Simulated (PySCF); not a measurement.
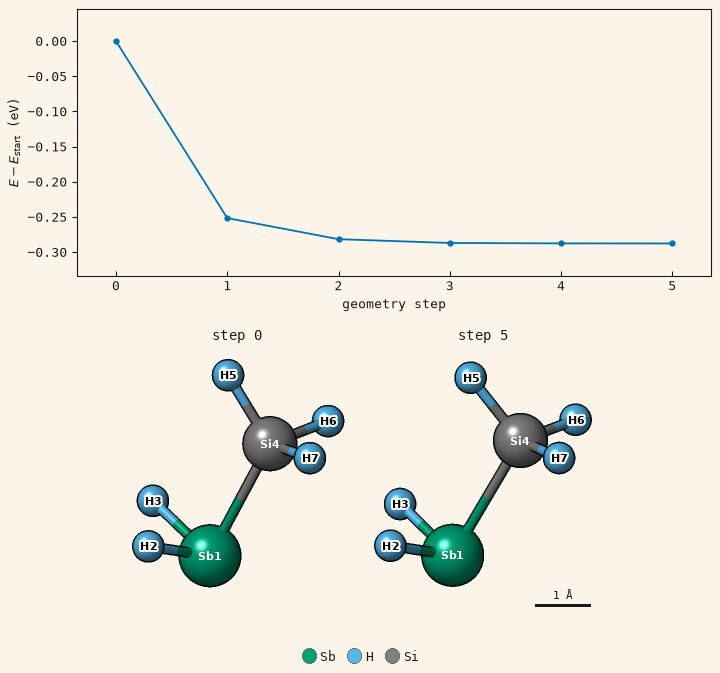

First and last geometry of a relaxation of SiSbH₅, with the history of the run. The picture is a ball-and-stick view, seen from a free direction.

The start comes from GFN2-xTB. Its atoms were then displaced at random by about 0.03 Å.

All numbers below come from PBE0-D3(BJ)/def2-SVP geometry optimisation, gas phase (PySCF 2.14.0, density-fitted response routines). 

Q: Read the history and describe the run.

A: It converged. The largest move after the best rigid fit is that of Si4, 0.11 Å. Largest moves by element: Si 0.11 Å, H 0.09 Å, Sb 0.08 Å. Near-neighbour distances that change, for instance: Sb1–Si4 2.469 → 2.583 Å, Sb1–H3 1.813 → 1.716 Å, Sb1–H2 1.640 → 1.717 Å, Si4–H6 1.568 → 1.495 Å. Bond angles that change, for instance: Sb1–Si4–H5 120.9° → 112.7°, H5–Si4–H6 101.8° → 109.1°, H2–Sb1–H3 88.0° → 91.2°. After 5 geometry steps the energy has fallen by 0.288 eV.

The PBE0-D3(BJ)/def2-SVP geometry optimisation behind this (7 atoms in its input) took 9.9 s of wall time on one thread of Arm Neoverse V2, with a peak memory of 0.28 GiB. The host was shared, so the time is rough.
